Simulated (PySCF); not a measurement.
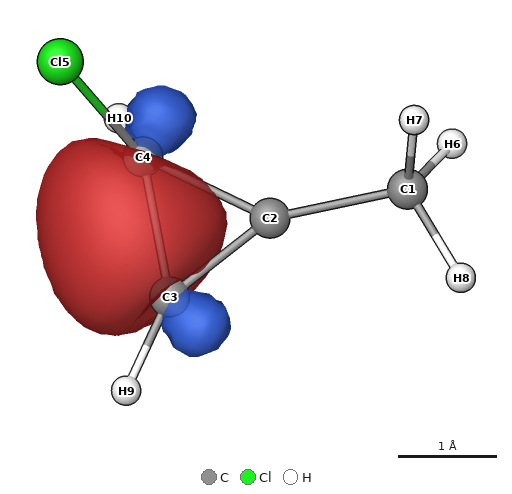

Figure 1: C4H5Cl, SMILES `CC1=CC1Cl`. Localised orbitals, occupied; each surface holds about 80 % of the orbital's density. Energies are diagonal elements of the Fock matrix.

Computed with PySCF, ωB97X/def2-TZVP, geometry: GFN2-xTB. No frequency check shows the geometry to be a minimum. GFN2-xTB bond lengths at metals and heavier atoms can be off by up to 0.1 Å and shapes distorted, which carries into these values.

Geometry (Å), atoms numbered from 1:

```
C1       2.1447    0.8087    0.0515
C2       1.0867   -0.1968   -0.0298
C3       0.5474   -1.3494    0.2736
C4      -0.2660   -0.4538   -0.5825
Cl5     -1.6695    0.4025    0.1389
H6       2.5074    1.0492   -0.9478
H7       1.7398    1.7222    0.4872
H8       2.9717    0.4531    0.6624
H9       0.5560   -2.2775    0.7881
H10     -0.4711   -0.6416   -1.6273
```

What does this orbital represent?

Bent (banana) bond C4–C3 (C4 50 %, C3 48 %; −17.2 eV).

Which localisation scheme gives orbitals like these: Pipek–Mezey, IBO or Foster–Boys?

Foster–Boys: it mixes σ and π into equivalent bent bonds, while the other two keep them apart.

How do all the valence pairs divide up?

14 pairs: 7 σ bonds, 4 bent bonds and 3 lone pairs.

Cost: the PySCF run behind this (10 atoms in its input) took 31 s of wall time on one thread of Arm Neoverse V1. The host was shared with other jobs.
